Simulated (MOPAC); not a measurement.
Run report: CH₇BClFSi₂ (charge −1), geometry relaxation (part 1 of 2)

The run: geometry relaxation of CH₇BClFSi₂, charge −1, multiplicity 2. Method and program: PM6-D3H4, unrestricted, dispersion D3H4, COSMO solvent methanol (MOPAC 23.2.5).

The geometry: force field.

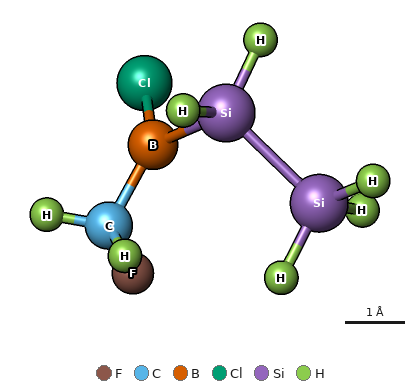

The input geometry (ball-and-stick view, seen at a tilt). Bond lengths as drawn: B–C 1.59 Å, B–Cl 1.78 Å, B–Si 1.97 Å, C–F 1.42 Å, C–H 1.08 to 1.15 Å, H–Si 1.43 to 1.49 Å and Si–Si 2.24 Å.

## Input (calc.py)
```python
from ase.calculators.mopac import MOPAC
from ase.optimize import BFGS
from ase import Atoms

atoms = Atoms(
    ['F', 'C', 'B', 'Cl', 'Si', 'Si', 'H', 'H', 'H', 'H', 'H', 'H', 'H'],
    positions=[
        [-1.719700, -0.517500, 2.073400],
        [-1.732100, 0.381300, 0.977500],
        [-1.294500, -0.414100, -0.326400],
        [-2.188100, -1.826700, -0.928900],
        [0.365700, 0.076900, -1.267100],
        [2.093600, -0.080300, 0.148200],
        [-2.713100, 0.807200, 0.808000],
        [-0.984000, 1.229900, 1.187600],
        [0.255500, 1.490600, -1.674100],
        [0.568200, -0.809000, -2.375200],
        [3.320200, 0.286900, -0.526700],
        [2.217800, -1.478600, 0.632800],
        [1.830800, 0.818800, 1.285800],
    ],
)
mopac = MOPAC(label="job", method="PM6-D3H4", task="1SCF GRADIENTS EPS=32.6 AUX(PRECISION=6) THREADS=1 UHF DOUBLET", charge=-1)
atoms.calc = mopac
opt = BFGS(atoms, trajectory="opt.traj")
done = opt.run(fmax=0.05, steps=80)
print("converged:", done)
energy = atoms.get_potential_energy()
print(f"heat of formation: {energy:.6f} eV")
print("forces (eV/A):")
for sym, f in zip(atoms.get_chemical_symbols(), atoms.get_forces()):
    print(f"{sym:2s} {f[0]:10.5f} {f[1]:10.5f} {f[2]:10.5f}")
print("dipole (e A):", atoms.get_dipole_moment().round(4))
print("final positions (A):")
for atom in atoms:
    print(f"{atom.symbol:2s} {atom.x:11.6f} {atom.y:11.6f} {atom.z:11.6f}")
```

Command:
```bash
export ASE_MOPAC_COMMAND="mopac PREFIX.mop > /dev/null 2>&1"
python calc.py
```

## What the program printed
```
Step          Energy          fmax
BFGS:    0        -5.195241        1.896738
BFGS:    1        -5.389120        1.139389
BFGS:    2        -5.481498        0.581361
BFGS:    3        -5.504425        0.493574
BFGS:    4        -5.535417        0.534390
BFGS:    5        -5.574805        0.623662
BFGS:    6        -5.615764        0.550540
BFGS:    7        -5.644782        0.432316
BFGS:    8        -5.657057        0.398001
BFGS:    9        -5.670874        0.349445
BFGS:   10        -5.685070        0.413694
BFGS:   11        -5.701338        0.311850
BFGS:   12        -5.708768        0.232469
BFGS:   13        -5.713921        0.202412
BFGS:   14        -5.723629        0.177516
BFGS:   15        -5.724688        0.129976
BFGS:   16        -5.727631        0.094126
BFGS:   17        -5.728650        0.082014
BFGS:   18        -5.729479        0.104680
BFGS:   19        -5.729196        0.120833
BFGS:   20        -5.730365        0.120831
BFGS:   21        -5.731130        0.143054
BFGS:   22        -5.730332        0.132416
BFGS:   23        -5.731390        0.086449
BFGS:   24        -5.731363        0.070861
BFGS:   25        -5.731975        0.064158
BFGS:   26        -5.731350        0.086991
BFGS:   27        -5.734644        0.107551
BFGS:   28        -5.734460        0.124634
BFGS:   29        -5.735585        0.072496
BFGS:   30        -5.735064        0.038276
converged: True
heat of formation: -5.735064 eV
forces (eV/A):
F    -0.01881    0.01290   -0.00036
C    -0.00596   -0.00152    0.00515
B     0.03251    0.00049    0.02020
Cl    0.01378   -0.00030    0.01178
Si   -0.00904    0.01050   -0.00201
Si    0.02305   -0.00572    0.02416
H    -0.02133   -0.00082   -0.01419
H     0.00024   -0.00481   -0.01319
H     0.00303   -0.02038   -0.02095
H    -0.01968    0.02155   -0.01508
H     0.02115   -0.00011   -0.01747
H    -0.01199   -0.02239    0.00243
H    -0.00695    0.01063    0.01952
dipole (e A): [0.772  0.3406 0.3223]
final positions (A):
F    -1.786332   -0.572295    1.917423
C    -1.785927    0.413906    0.956898
B    -1.435710   -0.235786   -0.443978
Cl   -2.109666   -1.898998   -0.593942
Si    0.376205    0.075771   -1.277960
Si    2.025081   -0.114938    0.105925
H    -2.823947    0.804318    0.898549
H    -1.061281    1.180260    1.295314
H     0.460237    1.511134   -1.793339
H     0.659638   -0.784736   -2.503731
H     3.349154    0.278244   -0.507147
H     2.266039   -1.496483    0.664729
H     1.886809    0.805003    1.296160
```

## Trajectory as extended XYZ (Å, eV, eV/Å), 31 frames, from step=0 to step=30
```
13
Properties=species:S:1:pos:R:3:forces:R:3 step=0 energy=-5.19524
F    -1.7197   -0.5175    2.0734   -0.2159   1.2475  -1.1495
C    -1.7321    0.3813    0.9775    1.2113  -0.7747   0.3011
B    -1.2945   -0.4141   -0.3264   -0.0352   0.7767   0.1211
Cl   -2.1881   -1.8267   -0.9289   -0.1528  -0.0564   0.3931
Si    0.3657    0.0769   -1.2671    0.3090  -0.1163   1.8678
Si    2.0936   -0.0803    0.1482   -1.6769  -0.2685  -0.8213
H    -2.7131    0.8072    0.8080   -0.6924  -0.1829   0.3302
H    -0.9840    1.2299    1.1876   -0.4647  -0.9297   0.1249
H     0.2555    1.4906   -1.6741    0.0452   0.5306  -0.4448
H     0.5682   -0.8090   -2.3752    0.2884  -0.5314  -1.2434
H     3.3202    0.2869   -0.5267    0.9602   0.2680  -0.1830
H     2.2178   -1.4786    0.6328    0.2270  -0.2910   0.2211
H     1.8308    0.8188    1.2858    0.1968   0.3283   0.4827
13
Properties=species:S:1:pos:R:3:forces:R:3 step=1 energy=-5.38912
F    -1.7228   -0.4997    2.0570   -0.1423   0.5036  -0.3177
C    -1.7148    0.3702    0.9818    0.1932   0.0185  -0.1603
B    -1.2950   -0.4030   -0.3247   -0.1722   0.4387  -0.2088
Cl   -2.1903   -1.8275   -0.9233   -0.0387   0.0661   0.4546
Si    0.3701    0.0752   -1.2404    0.2976  -0.1946   0.9322
Si    2.0696   -0.0841    0.1365   -0.9784  -0.1088  -0.5737
H    -2.7230    0.8046    0.8127   -0.1584  -0.3432   0.2936
H    -0.9906    1.2166    1.1894   -0.1839  -0.6054   0.1716
H     0.2561    1.4982   -1.6805    0.0676   0.2882  -0.3081
H     0.5723   -0.8166   -2.3930    0.2145  -0.1979  -0.7402
H     3.3339    0.2907   -0.5293    0.5332   0.1458  -0.0135
H     2.2210   -1.4828    0.6360    0.1762  -0.1989   0.1666
H     1.8336    0.8235    1.2927    0.1915   0.1878   0.3036
13
Properties=species:S:1:pos:R:3:forces:R:3 step=2 energy=-5.48150
F    -1.7273   -0.4825    2.0451   -0.0964  -0.0747   0.2534
C    -1.7062    0.3686    0.9782   -0.3863   0.2866  -0.3265
B    -1.2998   -0.3889   -0.3300   -0.2713   0.1898  -0.4003
Cl   -2.1918   -1.8259   -0.9098    0.0079   0.0936   0.4619
Si    0.3791    0.0696   -1.2098    0.1180  -0.1257  -0.2274
Si    2.0383   -0.0878    0.1185   -0.0172   0.0213  -0.0942
H    -2.7292    0.7947    0.8216   -0.0141  -0.2939   0.1804
H    -0.9969    1.1975    1.1944    0.1138  -0.1576   0.1919
H     0.2581    1.5075   -1.6901    0.1065  -0.0450  -0.1194
H     0.5790   -0.8235   -2.4166    0.1442   0.1303  -0.1897
H     3.3511    0.2954   -0.5302    0.0288   0.0077   0.1524
H     2.2265   -1.4890    0.6411    0.0981  -0.0315   0.0716
H     1.8394    0.8295    1.3023    0.1679  -0.0009   0.0459
13
Properties=species:S:1:pos:R:3:forces:R:3 step=3 energy=-5.50443
F    -1.7296   -0.4801    2.0463   -0.0854  -0.0229   0.1074
C    -1.7096    0.3718    0.9732   -0.2903   0.0963  -0.0972
B    -1.3047   -0.3833   -0.3368   -0.2565   0.2113  -0.3649
Cl   -2.1920   -1.8243   -0.9005   -0.0219   0.0347   0.4256
Si    0.3823    0.0669   -1.2077    0.0435  -0.0729  -0.3959
Si    2.0325   -0.0883    0.1141    0.1745   0.0205   0.0409
H    -2.7312    0.7888    0.8259   -0.1136  -0.2055   0.1323
H    -0.9964    1.1917    1.1982    0.1196  -0.0809   0.1624
H     0.2601    1.5085   -1.6936    0.1162  -0.1049  -0.0852
H     0.5824   -0.8228   -2.4238    0.1361   0.1596  -0.1175
H     3.3547    0.2964   -0.5281   -0.0513  -0.0136   0.1668
H     2.2289   -1.4905    0.6431    0.0763   0.0198   0.0421
H     1.8429    0.8306    1.3047    0.1530  -0.0415  -0.0170
13
Properties=species:S:1:pos:R:3:forces:R:3 step=4 energy=-5.53542
F    -1.7372   -0.4731    2.0482   -0.0654  -0.0101  -0.1502
C    -1.7225    0.3779    0.9628    0.1032  -0.1957   0.2897
B    -1.3224   -0.3636   -0.3612   -0.2022   0.3464  -0.1878
Cl   -2.1938   -1.8208   -0.8680   -0.1285  -0.1762   0.3102
Si    0.3900    0.0594   -1.2138   -0.0883   0.0446  -0.5252
Si    2.0248   -0.0890    0.1061    0.4429  -0.0032   0.2655
H    -2.7409    0.7709    0.8388   -0.3386   0.0268   0.0183
H    -0.9925    1.1765    1.2107    0.0227   0.0233   0.0506
H     0.2679    1.5076   -1.7039    0.1291  -0.1743  -0.0391
H     0.5940   -0.8173   -2.4437    0.1236   0.1498  -0.0535
H     3.3614    0.2983   -0.5189   -0.1343  -0.0404   0.1635
H     2.2365   -1.4931    0.6485    0.0305   0.1191  -0.0150
H     1.8551    0.8317    1.3093    0.1053  -0.1100  -0.1269
13
Properties=species:S:1:pos:R:3:forces:R:3 step=5 energy=-5.57480
F    -1.7464   -0.4671    2.0485   -0.0280  -0.1017  -0.2946
C    -1.7336    0.3820    0.9562    0.3027  -0.2876   0.4633
B    -1.3447   -0.3364   -0.3899   -0.1269   0.3567   0.0076
Cl   -2.1982   -1.8207   -0.8284   -0.1784  -0.2999   0.2161
Si    0.3966    0.0523   -1.2292   -0.1977   0.1438  -0.4332
Si    2.0247   -0.0899    0.1024    0.4890  -0.0437   0.3716
H    -2.7570    0.7528    0.8525   -0.3771   0.1991  -0.0593
H    -0.9884    1.1609    1.2246   -0.0864   0.1124  -0.0579
H     0.2784    1.5037   -1.7155    0.1481  -0.1633  -0.0377
H     0.6084   -0.8090   -2.4658    0.1189   0.0923  -0.0648
H     3.3661    0.2995   -0.5063   -0.1195  -0.0409   0.1140
H     2.2449   -1.4935    0.6540    0.0017   0.1660  -0.0488
H     1.8697    0.8308    1.3118    0.0536  -0.1330  -0.1761
13
Properties=species:S:1:pos:R:3:forces:R:3 step=6 energy=-5.61576
F    -1.7561   -0.4656    2.0463    0.0193  -0.2375  -0.3511
C    -1.7421    0.3844    0.9547    0.2611  -0.2363   0.4232
B    -1.3699   -0.3032   -0.4192   -0.0927   0.1903   0.1969
Cl   -2.2056   -1.8256   -0.7837   -0.1413  -0.2590   0.1584
Si    0.4000    0.0475   -1.2522   -0.2136   0.1748  -0.1541
Si    2.0325   -0.0915    0.1048    0.2968  -0.0726   0.2946
H    -2.7782    0.7374    0.8657   -0.2126   0.2880  -0.0939
H    -0.9858    1.1472    1.2377   -0.1760   0.1885  -0.1284
H     0.2920    1.4970   -1.7282    0.1617  -0.0663  -0.0761
H     0.6252   -0.7988   -2.4895    0.1140   0.0163  -0.1158
H     3.3691    0.3001   -0.4915   -0.0164  -0.0192   0.0325
H     2.2536   -1.4912    0.6587   -0.0041   0.1336  -0.0444
H     1.8856    0.8276    1.3114    0.0039  -0.1006  -0.1417
13
Properties=species:S:1:pos:R:3:forces:R:3 step=7 energy=-5.64478
F    -1.7605   -0.4713    2.0411    0.0429  -0.3306  -0.2752
C    -1.7442    0.3838    0.9595    0.0682  -0.0896   0.2142
B    -1.3848   -0.2842   -0.4308   -0.0849   0.0200   0.2371
Cl   -2.2113   -1.8320   -0.7580   -0.0691  -0.1362   0.1539
Si    0.3980    0.0480   -1.2674   -0.1507   0.0961   0.0848
Si    2.0422   -0.0933    0.1112    0.0473  -0.0603   0.0958
H    -2.7910    0.7344    0.8707   -0.0003   0.2584  -0.0691
H    -0.9872    1.1444    1.2421   -0.1912   0.2016  -0.1105
H     0.3019    1.4923   -1.7360    0.1577   0.0450  -0.1188
H     0.6358   -0.7929   -2.5030    0.1010  -0.0122  -0.1346
H     3.3699    0.2999   -0.4833    0.0832   0.0027  -0.0206
H     2.2579   -1.4877    0.6604    0.0128   0.0428  -0.0061
H     1.8936    0.8241    1.3085   -0.0170  -0.0377  -0.0509
13
Properties=species:S:1:pos:R:3:forces:R:3 step=8 energy=-5.65706
F    -1.7615   -0.4832    2.0331    0.0483  -0.3623  -0.1575
C    -1.7444    0.3820    0.9666   -0.1134   0.0726  -0.0179
B    -1.3942   -0.2746   -0.4312   -0.1035  -0.1005   0.1754
Cl   -2.2159   -1.8387   -0.7417   -0.0051  -0.0253   0.1683
Si    0.3932    0.0506   -1.2750   -0.0371  -0.0140   0.1981
Si    2.0500   -0.0954    0.1175   -0.1354  -0.0187  -0.1103
H    -2.7971    0.7392    0.8712    0.1577   0.1788  -0.0132
H    -0.9920    1.1485    1.2416   -0.1718   0.1684  -0.0430
H     0.3105    1.4905   -1.7422    0.1416   0.1195  -0.1408
H     0.6432   -0.7897   -2.5118    0.0742   0.0027  -0.0966
H     3.3714    0.2996   -0.4794    0.1348   0.0115  -0.0403
H     2.2602   -1.4847    0.6608    0.0329  -0.0536   0.0374
H     1.8971    0.8211    1.3054   -0.0233   0.0208   0.0403
13
Properties=species:S:1:pos:R:3:forces:R:3 step=9 energy=-5.67087
F    -1.7619   -0.5011    2.0216    0.0466  -0.3164  -0.0902
C    -1.7464    0.3812    0.9737   -0.2316   0.1899  -0.1800
B    -1.4060   -0.2661   -0.4290   -0.0702  -0.2166   0.0663
Cl   -2.2207   -1.8459   -0.7216    0.0511   0.0769   0.1745
Si    0.3880    0.0526   -1.2790    0.0292  -0.0908   0.1981
Si    2.0550   -0.0978    0.1213   -0.2199   0.0250  -0.2440
H    -2.8009    0.7471    0.8719    0.2332   0.0993   0.0533
H    -1.0002    1.1553    1.2408   -0.1407   0.1124   0.0417
H     0.3220    1.4909   -1.7514    0.1246   0.1322  -0.1315
H     0.6522   -0.7862   -2.5227    0.0343   0.0437  -0.0041
H     3.3755    0.2996   -0.4761    0.1289   0.0065  -0.0448
H     2.2632   -1.4828    0.6622    0.0438  -0.1194   0.0637
H     1.9004    0.8185    1.3033   -0.0295   0.0572   0.0969
13
Properties=species:S:1:pos:R:3:forces:R:3 step=10 energy=-5.68507
F    -1.7614   -0.5263    2.0049    0.0348  -0.1691  -0.0856
C    -1.7514    0.3824    0.9800   -0.2384   0.2103  -0.2647
B    -1.4203   -0.2604   -0.4251    0.0120  -0.2623  -0.0615
Cl   -2.2254   -1.8530   -0.6956    0.0837   0.1189   0.1687
Si    0.3823    0.0535   -1.2802    0.0612  -0.1009   0.1038
Si    2.0570   -0.1000    0.1214   -0.2114   0.0565  -0.2842
H    -2.8019    0.7585    0.8737    0.1950   0.0286   0.1232
H    -1.0124    1.1650    1.2406   -0.0979   0.0308   0.1358
H     0.3375    1.4936   -1.7642    0.1004   0.0764  -0.0865
H     0.6629   -0.7814   -2.5348   -0.0166   0.0919   0.1174
H     3.3824    0.2995   -0.4732    0.0699  -0.0106  -0.0358
H     2.2675   -1.4828    0.6648    0.0416  -0.1336   0.0637
H     1.9035    0.8167    1.3025   -0.0343   0.0629   0.1057
13
Properties=species:S:1:pos:R:3:forces:R:3 step=11 energy=-5.70134
F    -1.7609   -0.5494    1.9868    0.0169   0.0042  -0.1284
C    -1.7587    0.3857    0.9819   -0.1251   0.1244  -0.2572
B    -1.4332   -0.2578   -0.4242    0.0913  -0.2167  -0.1213
Cl   -2.2286   -1.8578   -0.6677    0.0783   0.0915   0.1337
Si    0.3783    0.0527   -1.2801    0.0656  -0.0458  -0.0165
Si    2.0551   -0.1013    0.1166   -0.1149   0.0506  -0.1878
H    -2.8018    0.7685    0.8784    0.0613   0.0039   0.1551
H    -1.0251    1.1727    1.2438   -0.0572  -0.0331   0.1874
H     0.3535    1.4968   -1.7775    0.0762  -0.0162  -0.0241
H     0.6729   -0.7752   -2.5446   -0.0561   0.1135   0.2072
H     3.3900    0.2994   -0.4707   -0.0172  -0.0310  -0.0262
H     2.2724   -1.4849    0.6684    0.0213  -0.0753   0.0272
H     1.9063    0.8160    1.3036   -0.0405   0.0299   0.0508
13
Properties=species:S:1:pos:R:3:forces:R:3 step=12 energy=-5.70877
F    -1.7607   -0.5608    1.9735    0.0043   0.0948  -0.1645
C    -1.7644    0.3890    0.9784    0.0123   0.0301  -0.1750
B    -1.4388   -0.2595   -0.4265    0.1443  -0.1056  -0.1104
Cl   -2.2290   -1.8587   -0.6489    0.0448   0.0039   0.0941
Si    0.3776    0.0513   -1.2799    0.0291   0.0325  -0.0736
Si    2.0513   -0.1012    0.1103   -0.0039   0.0169  -0.0380
H    -2.8015    0.7736    0.8843   -0.0686   0.0193   0.1356
H    -1.0332    1.1755    1.2494   -0.0347  -0.0556   0.1722
H     0.3640    1.4983   -1.7856    0.0607  -0.0775   0.0179
H     0.6776   -0.7698   -2.5470   -0.0625   0.0894   0.2053
H     3.3942    0.2988   -0.4696   -0.0775  -0.0418  -0.0226
H     2.2757   -1.4874    0.6711   -0.0033   0.0069  -0.0186
H     1.9075    0.8163    1.3054   -0.0448  -0.0134  -0.0223
13
Properties=species:S:1:pos:R:3:forces:R:3 step=13 energy=-5.71392
F    -1.7607   -0.5659    1.9615   -0.0017   0.1081  -0.1711
C    -1.7686    0.3924    0.9714    0.1023  -0.0271  -0.0701
B    -1.4400   -0.2623   -0.4314    0.1658   0.0135  -0.0657
Cl   -2.2283   -1.8590   -0.6333    0.0114  -0.0892   0.0515
Si    0.3783    0.0507   -1.2810   -0.0146   0.0963  -0.0522
Si    2.0478   -0.1009    0.1047    0.0724  -0.0211   0.0949
H    -2.8030    0.7766    0.8918   -0.1415   0.0396   0.0841
H    -1.0391    1.1754    1.2575   -0.0184  -0.0485   0.1176
H     0.3724    1.4977   -1.7910    0.0488  -0.0904   0.0360
H     0.6798   -0.7642   -2.5450   -0.0489   0.0340   0.1396
H     3.3957    0.2977   -0.4692   -0.1028  -0.0424  -0.0277
H     2.2781   -1.4892    0.6726   -0.0246   0.0729  -0.0564
H     1.9077    0.8163    1.3063   -0.0481  -0.0458  -0.0805
13
Properties=species:S:1:pos:R:3:forces:R:3 step=14 energy=-5.72363
F    -1.7606   -0.5680    1.9499   -0.0036   0.0714  -0.1433
C    -1.7706    0.3954    0.9638    0.1072  -0.0352   0.0113
B    -1.4372   -0.2650   -0.4363    0.1310   0.0874  -0.0152
Cl   -2.2271   -1.8606   -0.6211    0.0013  -0.1309   0.0204
Si    0.3788    0.0520   -1.2825   -0.0232   0.1126   0.0163
Si    2.0463   -0.1008    0.1018    0.0845  -0.0420   0.1504
H    -2.8059    0.7794    0.8990   -0.1335   0.0379   0.0245
H    -1.0437    1.1745    1.2659    0.0013  -0.0257   0.0555
H     0.3794    1.4958   -1.7941    0.0381  -0.0553   0.0336
H     0.6801   -0.7593   -2.5401   -0.0277  -0.0262   0.0509
H     3.3948    0.2959   -0.4697   -0.0933  -0.0337  -0.0379
H     2.2794   -1.4894    0.6727   -0.0342   0.0914  -0.0695
H     1.9066    0.8156    1.3057   -0.0479  -0.0518  -0.0969
13
Properties=species:S:1:pos:R:3:forces:R:3 step=15 energy=-5.72469
F    -1.7602   -0.5697    1.9384   -0.0049   0.0118  -0.0784
C    -1.7709    0.3979    0.9574    0.0437  -0.0032   0.0544
B    -1.4321   -0.2670   -0.4396    0.0518   0.1090   0.0121
Cl   -2.2258   -1.8641   -0.6120    0.0215  -0.1104   0.0012
Si    0.3786    0.0550   -1.2828    0.0094   0.0733   0.0755
Si    2.0465   -0.1014    0.1021    0.0434  -0.0375   0.1166
H    -2.8094    0.7830    0.9048   -0.0674   0.0143  -0.0271
H    -1.0476    1.1742    1.2733    0.0226  -0.0028   0.0062
H     0.3857    1.4935   -1.7958    0.0276   0.0043   0.0199
H     0.6794   -0.7561   -2.5344   -0.0122  -0.0653  -0.0115
H     3.3921    0.2938   -0.4712   -0.0626  -0.0214  -0.0458
H     2.2795   -1.4880    0.6714   -0.0303   0.0593  -0.0552
H     1.9043    0.8141    1.3033   -0.0427  -0.0314  -0.0680
```

Timing: the MOPAC run behind this (13 atoms in its input) needed 5.4 s of wall time on one thread of Arm Neoverse N1. The host was shared, so the time is rough.
